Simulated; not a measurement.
**Redistribution: C3H7F + C2F3I → C3H7I + C2F4**

Species: C3H7F (2-fluoropropane) `CC(C)F`, singlet; C2F3I (trifluoroiodoethylene) `FC(F)=C(F)I`, singlet; C3H7I (2-iodopropane) `CC(C)I`, singlet; C2F4 (tetrafluoroethylene) `FC(F)=C(F)F`, singlet. The partners trade F for I; both sit on C, so the bond types are kept.

Shapes, held fixed at every level: PBE0-D4/def2-TZVP. Programs: an electronic-structure code. The zero-point and thermal change to 298 K, harmonic and unscaled (PBE0-D4/def2-TZVP), is +0.6 kJ/mol.

```csv
level,kind,ΔH(298 K) (kJ/mol),less CCSD(T)/def2-TZVPP
SPW92/def2-TZVPP,LDA,-2.1,-1.6
r2SCAN-D4/def2-TZVPP,meta-GGA,+2.5,+3.0
BHLYP-D4/def2-TZVPP,global hybrid,+2.4,+2.9
r2SCAN0-D4/def2-TZVPP,global hybrid,-0.5,0.0
B2PLYP/def2-TZVPP,double hybrid,+4.1,+4.6
MP2/def2-TZVPP,perturbation theory,-3.5,-3.0
CCSD/def2-TZVPP,coupled cluster or CI,+0.2,+0.7
CCSD(T)/def2-TZVPP,coupled cluster or CI,-0.5,0.0
```

The highest level, CCSD(T)/def2-TZVPP, gives ΔH(298 K) = -0.5 kJ/mol; the levels span -3.5 to +4.1. That is about zero within the method's error. They disagree on the sign: 4 of 8 are positive. The column of differences is taken from that level and isn't an error. No measured value is set beside it here. For atoms past krypton def2 sets carry core potentials with scalar relativity. Outer-core shells of I are correlated in most correlated rows, in sets that cover them unevenly.

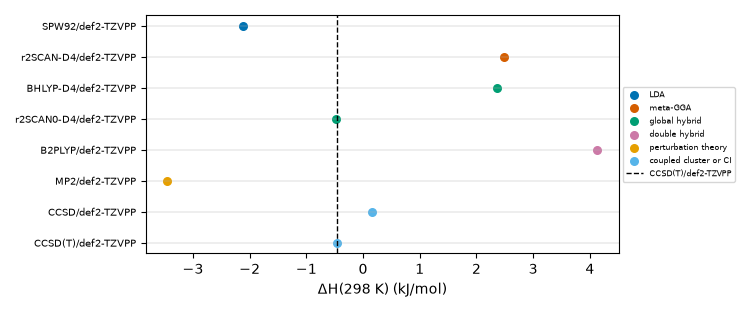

The values of the table, level by level.

Run times: 28 timed runs behind this (inputs of 6 to 11 atoms) needed 0.6 s to 2.6 min of wall time each (median 3.9 s), on 2 to 4 threads of Arm Neoverse V2 (where recorded). For example: BHLYP-D4/def2-TZVPP single point (4 runs), 1.4 to 3.2 s each; PBE0-D4/def2-TZVP vibrational analysis (4 runs), 48 s to 2 min each. Each time covers all that its run computed. Some hosts were shared, and the program was a development build.
